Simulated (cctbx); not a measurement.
# Bonding in the diffraction of ZrIr

ZrIr (space group Pm3̄m, No. 221), with a = 3.304 Å. Static structure factors of the conventional cell, from a PBE density from GPAW (a 450 eV cutoff and 7 × 7 × 7 k-points), are set against those of free spherical atoms at the same places. The geometry is the one relaxed with PBE.

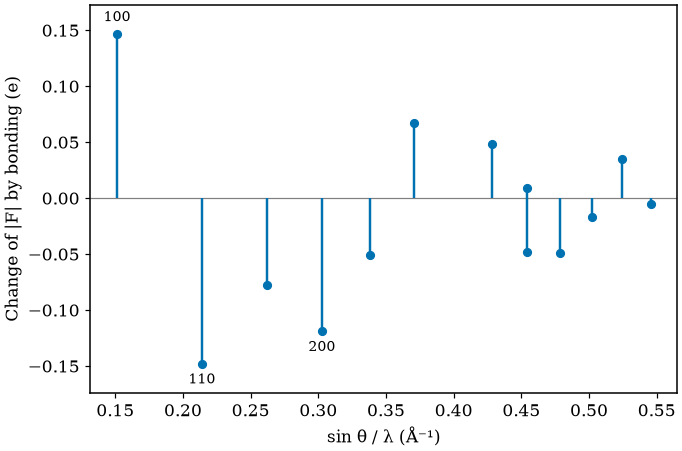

Among the reflections shown the largest change is on 110: |F| goes from 94.74 to 94.59 e, a change of −0.2 %.

```
reflection  d (Å)  free atoms (e)  crystal (e)  change (e)
       100  3.304           35.29        35.44       0.147
       110  2.337           94.74        94.59      −0.148
       111  1.908           31.78        31.70      −0.078
       200  1.652           84.53        84.41      −0.119
       210  1.478           29.43        29.38      −0.051
       211  1.349           77.61        77.67       0.067
       220  1.168           72.39        72.44       0.048
       221  1.101           26.07        26.08       0.009
```

The structure is taken as given: this run doesn't tell whether it is the form that the compound takes at room conditions.

Values given without a source come from calculations.

Measured cost of this study's runs, whether or not they are used above (ZrIr), all on 1 thread of Intel Xeon at 2.80GHz (Skylake/Cascade Lake), shared host:

| program | run | level | atoms | k-mesh | cutoff | wall time |
| --- | --- | --- | --- | --- | --- | --- |
| GPAW | SCF and density | PBE | 2 | 7×7×7 | 450 eV | 23 s |
| cctbx | structure factors | – | – | – | – | 0.54 s |

Each time is that of one step. Some steps read the files of earlier runs, which need not all be listed here.
